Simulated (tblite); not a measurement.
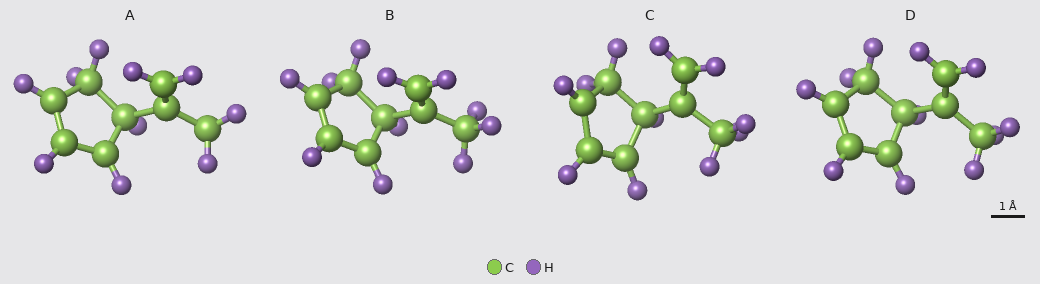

4 geometries from one relaxation of C8H11 (charge +1), in shuffled order. A ball-and-stick model, seen at a tilt.

All numbers below come from GFN2-xTB geometry optimisation, gas phase (tblite 0.8.0). 

### Put them in the order of the run, from the start to the converged end.

C, D, A, B. They are steps 0, 27, 56, 118, at +23.2 kcal/mol, +4.50 kcal/mol, +1.54 kcal/mol relative to the last. The atom that moves furthest after the best rigid fit is an H atom (1.16 Å). Largest moves by element: H 1.16 Å, C 0.69 Å. Some distances before and after: C–C 1.464 → 1.369 Å, C–C 1.479 → 1.560 Å, C–C 1.330 → 1.400 Å, C–C 1.499 → 1.455 Å. Bond angles that change, for instance: C–C–C 109.8° → 90.1°, C–C–H 106.7° → 119.1°, C–C–C 115.7° → 124.7°. Groups turn about C–C by about 35°, C–C by about 25°, C–C by about 20°. The energy falls by 23.2 kcal/mol in 118 geometry steps. Cost: 1.3 s on 1 thread of Arm Neoverse N1, on a shared host.
